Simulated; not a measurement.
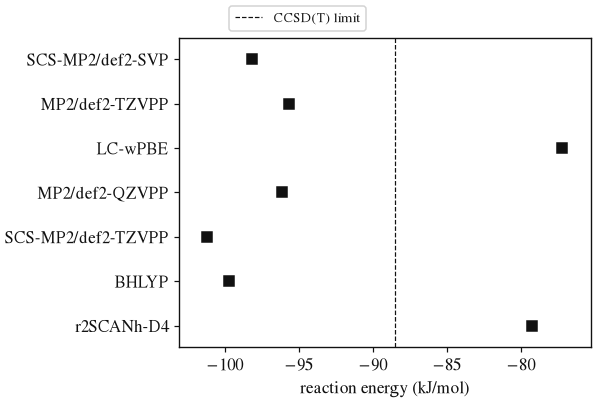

Electronic reaction energy of Si₃H₇OF (O[SiH](F)[SiH2][SiH3]) + GeHOCl ([OH][Ge][Cl]) [singlet] → GeSiH₃OCl ([SiH3][O][Ge][Cl]) [singlet] + Si₂H₅OF (O[SiH](F)[SiH3]) (SMILES in brackets) at several levels (functionals in def2-TZVPP unless a basis is named), isolated molecules at PBE0-D4 triple-zeta geometries, minima by their frequencies, no zero-point or thermal terms. The line is frozen-core CCSD(T) at the basis limit (MP2 extrapolated from triple and quadruple zeta, plus CCSD(T) less MP2 in a smaller set). No dispersion term is added to LC-wPBE and BHLYP. The distance of SCS-MP2/def2-SVP, MP2/def2-TZVPP, MP2/def2-QZVPP and SCS-MP2/def2-TZVPP to the limit includes basis error.

### What do zero-point energy and temperature add?

Zero-point change −4.1 kJ/mol; at 298.15 K and 1 bar the CCSD(T) limit plus thermal terms gives an enthalpy of reaction of −93.1 and a free energy of −91.9 kJ/mol (harmonic PBE0-D4 modes, ideal gas).

### Give the values.

| level | kJ/mol | less CCSD(T) limit |
| --- | --- | --- |
| SCS-MP2/def2-SVP | −98.1 | −9.6 |
| MP2/def2-TZVPP | −95.6 | −7.1 |
| LC-wPBE | −77.2 | 11.3 |
| MP2/def2-QZVPP | −96.1 | −7.6 |
| SCS-MP2/def2-TZVPP | −101.2 | −12.7 |
| BHLYP | −99.7 | −11.2 |
| r2SCANh-D4 | −79.3 | 9.2 |
| CCSD(T) limit | −88.5 | 0.0 |

Known limits of this run: no scalar relativity up to krypton; outer-core shells are correlated without core-valence functions, which makes the correlated values less sure; one conformer of each flexible molecule.
